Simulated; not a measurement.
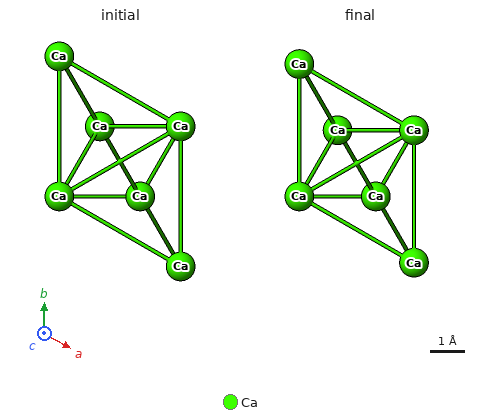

The structure of a crystal of Ca (built on the samarium (9R)_166 type) before (left) and after (right) a relaxation, at one scale.

Style: ball-and-stick. Shown: the conventional cell (3 times the calculation's cell), along the c axis. Lengths and directions refer to the drawn axes.

Case: samarium (9R) type (R-3m, No. 166).

All numbers below come from DFT r2SCAN, scalar-relativistic, plane waves, PAW. (plane-wave cutoff 500 eV; k-point mesh 15 × 15 × 15; occupations gaussian; smearing width 0.1 eV; no spin polarisation; cell and atoms relaxed; force threshold 0.01 eV/Å; at most 80 steps)

Describe what moved and what it gained.

Answer. Over 5 accepted moves (6 points after the start) the energy falls by 51.5 meV per atom. The largest force component goes from 0.0061 to 0.00029 eV/Å. The pressure goes from −2.08 to −0.01 GPa. The SCF was repeated once at an unchanged geometry on a basis and grid sized afresh for the cell, which shifted the energy by 0.5 meV per atom at most. The largest moves relative to the cell, 0.006 Å, are those of Ca atoms. The drawn cell changes as follows: a = b 4.164 → 3.937 Å (−5.5 %), c 30.190 → 29.088 Å (−3.6 %); the volume changes by −13.9 %. Near-neighbour distances that change, for instance: Ca–Ca 4.164 → 3.937 Å, Ca–Ca 4.127 → 3.946 Å. The space group stays R-3m (No. 166). The run took roughly 10 core-minutes on a shared host.
